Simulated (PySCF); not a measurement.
Input file:

```
{"job": {"kind": "nmr", "xc": "PBE0", "basis": "pcSseg-1"}, "charge": 0, "multiplicity": 1}
C      3.213829     0.991931    -1.647660
O      2.174439     0.607689    -0.785406
C      1.627235    -0.619001    -1.034525
C      0.686127    -1.152927    -0.267671
C      0.097390    -0.479665     0.942915
C      0.021529    -1.450699     2.119815
C     -1.243862     0.065625     0.563889
C     -2.487451    -0.289826     0.918542
Si    -3.325398     1.012821    -0.149618
C     -1.428068     1.213848    -0.400655
H      3.513541     1.992891    -1.341694
H      4.073159     0.316322    -1.565853
H      2.880401     1.018576    -2.691493
H      2.010542    -1.138767    -1.906841
H      0.279393    -2.116415    -0.531920
H      0.745178     0.366056     1.200685
H      1.017895    -1.796824     2.385507
H     -0.586147    -2.314722     1.860466
H     -0.420596    -0.959896     2.983818
H     -2.777897    -1.075481     1.597039
H     -4.004004     2.127482     0.512299
H     -4.086486     0.559149    -1.314253
H     -0.967894     2.136629    -0.049625
H     -1.024590     1.004968    -1.390205
```

Run with:

```sh
OMP_NUM_THREADS=1 python probes_run.py task.json out
```

Geometry: GFN2-xTB.

Method: PySCF 2.14.0, PBE0/pcSseg-1, SCF density, gas phase, non-relativistic.

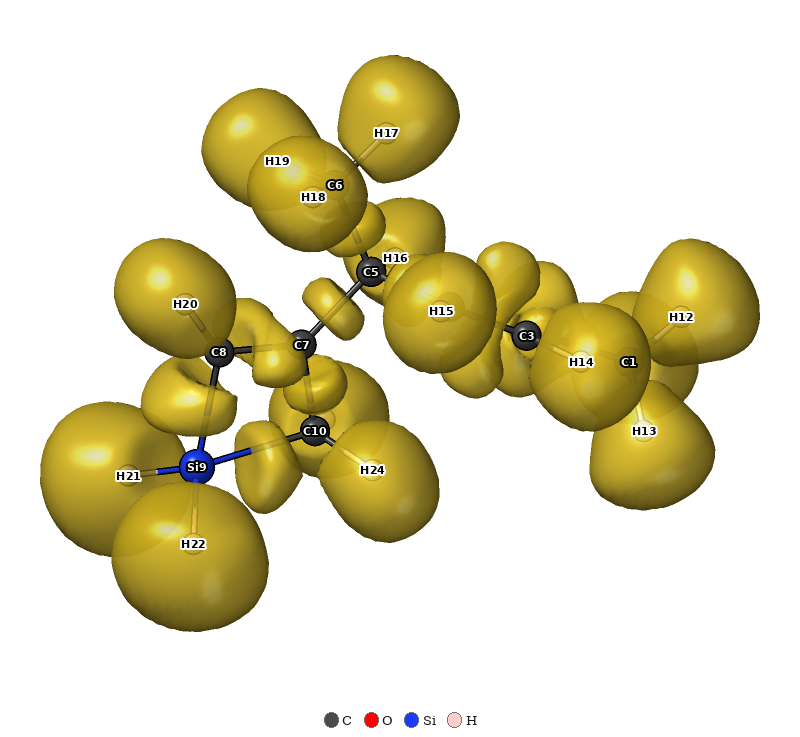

C₈H₁₄OSi (SMILES CO/C=C\[C@H](C)C1=C[SiH2]C1). Isosurface of the electron localisation function at 0.75 (yellow), seen at a tilt. Core shells and regions of very low density are left out.

**Describe the localisation domains.**

The ELF exceeds this value in six regions between bonded C–C atoms (shared pairs), two regions between bonded C–Si atoms (shared pairs), 14 regions around hydrogen nuclei and one region on O in which the atom's valence shell and bonds are merged.

Values along some short contacts:
C–C (1.33 Å): the ELF peaks at about 0.90 between the atoms; a short, multiple covalent bond. C–O (1.37 Å): the ELF peaks at about 0.90 between the atoms (a shared but strongly polarised pair).

Timing: the PBE0/pcSseg-1 NMR shielding run behind this (24 atoms in its input) took 2.3 min (wall time) on one thread of Arm Neoverse N1, with a peak memory of 1.2 GiB. The host was shared, so the time is rough.
